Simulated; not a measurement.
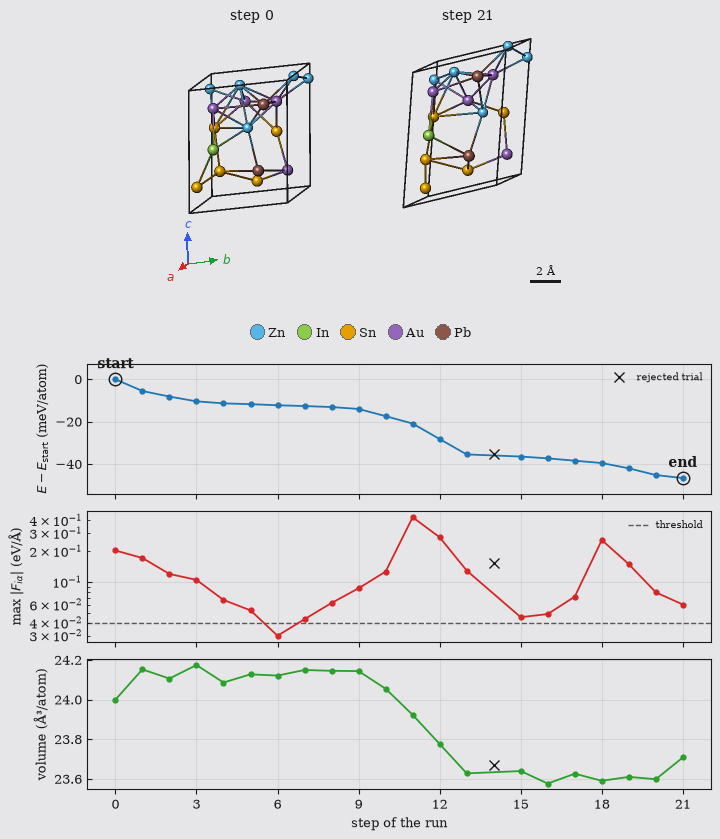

First and last geometry of a relaxation of solid Zn4InSn5Pb2Au4 (a generated structure, set up in P1) (coarse preliminary run), with the history of the run. Style: ball-and-stick. Shown: the cell of the calculation, reduced to other axes, slightly off an axis. Lengths and directions refer to the drawn axes.

Case: elements placed on the bcc lattice with unlike neighbours, relaxed further on a centred mesh.

These are results of DFT PBE, scalar-relativistic, plane waves, PAW, not measurements. (plane-wave cutoff 420 eV; k-point mesh 3 × 3 × 3; occupations gaussian; smearing width 0.1 eV; no spin polarisation; cell and atoms relaxed; force threshold 0.04 eV/Å; at most 25 steps)

Did the run converge, and what did it change?

The run was cut off at its time limit before the relaxation converged, so the last structure is only a point on the way. The energy falls by 46.6 meV per atom in 20 accepted moves (21 points after the start). Largest force component: 0.2 eV/Å at the start, 0.06 eV/Å at the end. Pressure: 0.32 GPa at the start and −0.14 GPa at the end. The line search rejected the trial step at point 14 of the run. A Zn atom moves most relative to the cell: 1.14 Å roughly along [−1 3 −1]. By element the largest moves are Zn 1.14 Å, Sn 1.04 Å, Au 0.93 Å, Pb 0.53 Å, In 0.19 Å. The volume changes by −1.2 %, with a 6.727 → 6.514 Å (−3.2 %), b 6.880 → 6.668 Å (−3.1 %), c 8.394 → 9.400 Å (+12.0 %), α 81.4° → 69.5°, β 88.7° → 83.4°, γ 88.7° → 90.8°. Some distances before and after: Sn–Zn 5.255 → 2.977 Å, Pb–Sn 5.256 → 3.265 Å, Au–Sn 2.989 → 4.612 Å, Sn–Zn 4.507 → 3.124 Å. Bond angles that change, for instance: Sn–Au–Sn 177.8° → 120.2°, Au–Zn–Pb 116.5° → 172.4°, Zn–Sn–Au 86.4° → 140.8°. The space group stays P1 (No. 1). Cost: 6.8 min on 4 threads of Intel(R) Xeon(R) 6975P-C (Granite Rapids) (shared host), peak memory 1.9 GiB.
